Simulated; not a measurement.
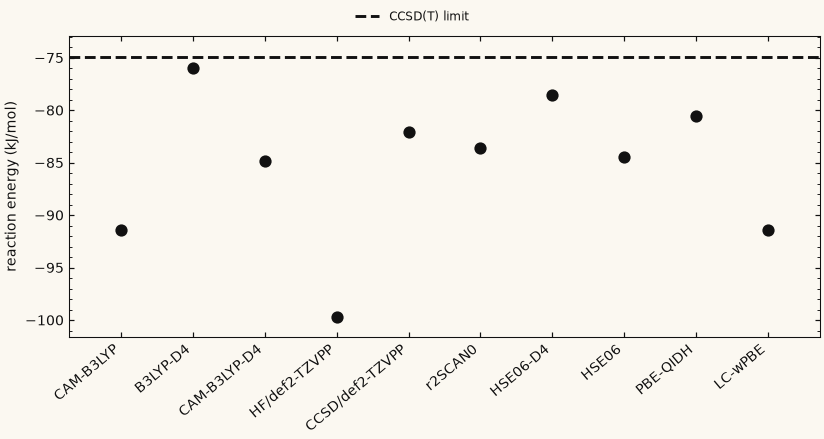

Electronic reaction energy of C₂H₅BBrCl (CB(Cl)CBr) + H₂ ([H][H]) → C₂H₆BCl (CB(C)Cl) + HBr (Br) (SMILES in brackets) at several levels (functionals in def2-TZVPP unless a basis is named), isolated molecules at PBE0-D4 triple-zeta geometries, minima by their frequencies, no zero-point or thermal terms. The line is frozen-core CCSD(T) at the basis limit (MP2 extrapolated from triple and quadruple zeta, plus CCSD(T) less MP2 in a smaller set). PBE-QIDH holds a correlation term that converges slowly with the basis, so part of the distance to the limit is basis error. No dispersion term is added to CAM-B3LYP, r2SCAN0, HSE06, PBE-QIDH and LC-wPBE. The distance of CCSD/def2-TZVPP to the limit includes basis error.

Which level comes closest to the line (CCSD(T) limit), and which misses most?

Closest B3LYP-D4 (−76.0 kJ/mol), against −74.9 kJ/mol; farthest HF/def2-TZVPP (−99.7 kJ/mol).

What do zero-point energy and temperature add?

Zero-point change 10.5 kJ/mol; at 298.15 K and 1 bar the CCSD(T) limit plus thermal terms gives an enthalpy of reaction of −66.4 and a free energy of −74.5 kJ/mol (harmonic PBE0-D4 modes, ideal gas).

Note: no scalar relativity up to krypton; outer-core shells are correlated without core-valence functions, which makes the correlated values less sure; one conformer of each flexible molecule.
